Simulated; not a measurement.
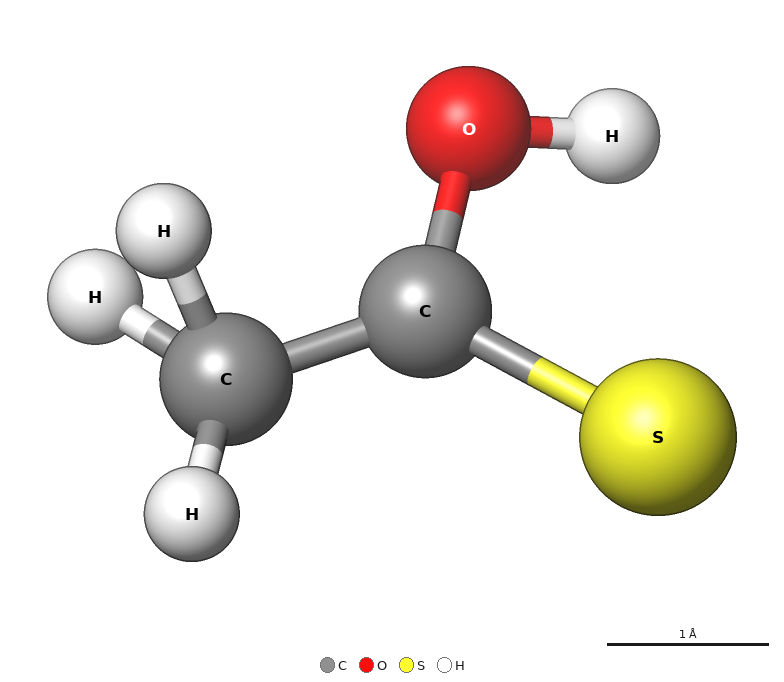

The picture shows the input geometry.

Input:

```yaml
crystal:
  periodic: [false, false, false]
  atoms:
    - {symbol: C, position_ang: [-0.617172, 0.868755, -0.474085]}
    - {symbol: C, position_ang: [0.250120, 0.068921, 0.132946]}
    - {symbol: O, position_ang: [1.583291, 0.305559, 0.095074]}
    - {symbol: S, position_ang: [-0.179878, -1.341446, 1.123006]}
    - {symbol: H, position_ang: [-0.254674, 1.670956, -1.103865]}
    - {symbol: H, position_ang: [-1.680539, 0.744491, -0.338015]}
    - {symbol: H, position_ang: [2.052668, -0.522228, 0.243398]}
    - {symbol: H, position_ang: [-0.222845, 1.776467, -0.094395]}
basis:
  gaussian: {orbitals: def2-SVP}
hamiltonian: {xc: pbe, dispersion: d4}
relax: {f_tol: 0.03, max_steps: 250}
```

It was started with:

```sh
dft run in.yaml --threads 2 --pin off --events-out ev --progress --plain --max-ram 4352MiB
```

Output (its end):

```
896 factors; their error is unknown
mean field -15005.55064319 eV, -551.4438150095 hartree, gradient 2.4e-5 eV, S^2 0.000000; 1 other end points of the search recorded, 0 dependent functions left out
the calculation of the forces begins
reference -15005.55067032 eV, -551.4438160067 hartree; 20, 20 occupied and 60, 60 virtual orbitals, 896 factors
Total energy: -15005.69517279 eV, -551.4491263747 hartree
Atom 0 at    -0.565700     1.081231    -0.368829 Å, force    -0.003382    -0.000686     0.009616 eV/Å
Atom 1 at     0.307760    -0.011310     0.175564 Å, force     0.010719     0.018071    -0.008937 eV/Å
Atom 2 at     1.610506     0.252373    -0.033594 Å, force    -0.004324    -0.006365     0.012045 eV/Å
Atom 3 at    -0.207851    -1.368661     0.954939 Å, force    -0.000846    -0.010757     0.000683 eV/Å
Atom 4 at    -0.279142     1.312275    -1.415296 Å, force    -0.000029     0.000706    -0.009473 eV/Å
Atom 5 at    -1.629960     0.800230    -0.316536 Å, force    -0.005419    -0.002672     0.003789 eV/Å
Atom 6 at     2.097234    -0.504050     0.368593 Å, force     0.001406    -0.002575    -0.002195 eV/Å
Atom 7 at    -0.401876     2.009387     0.219223 Å, force     0.001875     0.004278    -0.005528 eV/Å
Dipole moment:     0.164714     0.301300    -0.159942 e Å
```

The run behind this (8 atoms in its input) took 11 s on 2 threads of Arm Neoverse V2. The host was shared, so the time is rough. The program was a development build.
